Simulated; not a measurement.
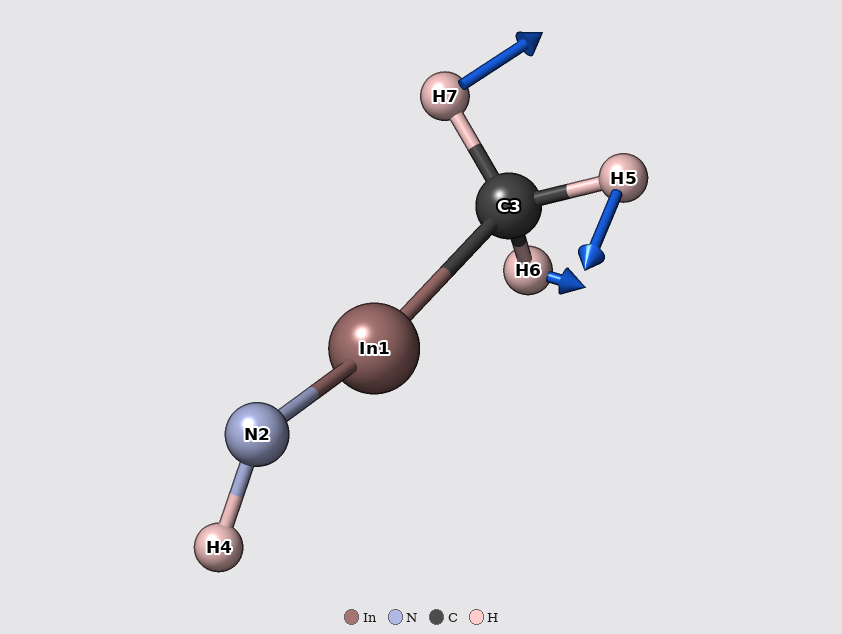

The arrows show one normal mode. Harmonic vibrations computed with RKS PBE0-D4/def2-TZVP, core potentials on In at a stationary point of the same level.

### What kind of motion is it?

Mostly H–C–In bending.

### Estimate its harmonic wavenumber.

724 cm⁻¹; it is mode 6 of 15 counted from the lowest.

The PBE0-D4/def2-TZVP vibrational analysis behind this (7 atoms in its input) needed 40 s on 4 threads of Arm Neoverse V1. The host was shared, and the program was a development build.
